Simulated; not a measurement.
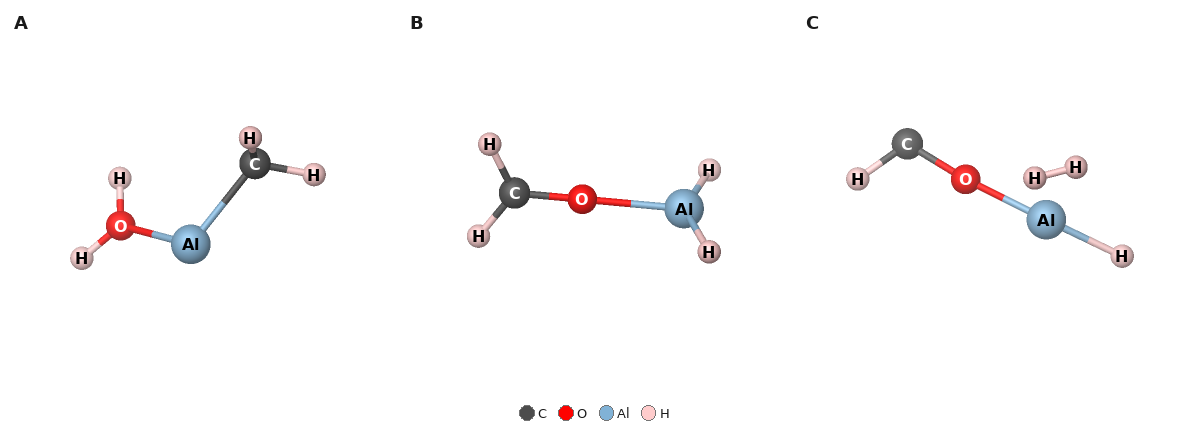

3 stationary structures of one formula. The species has charge +1 and is a spin singlet. Geometries: PBE0-D4/def2-TZVP. Electronic energies: ωB97M-V/def2-TZVPP, without zero-point energy. No frequency run is at hand to confirm each as a minimum. Each is one conformer, not always the lowest.

> Which is lowest in energy, and by how much?

B is lowest (C2v); A lies 31.1 kcal/mol above it (Cs), C lies 85.9 kcal/mol above it (C1).

Cost: 3 timed runs behind this (wB97M-V/def2-TZVPP; inputs of 7 atoms) needed 6 to 7 s of wall time each, on 2 threads of Arm Neoverse V2. The hosts were shared, so the times are rough. The program was a development build.
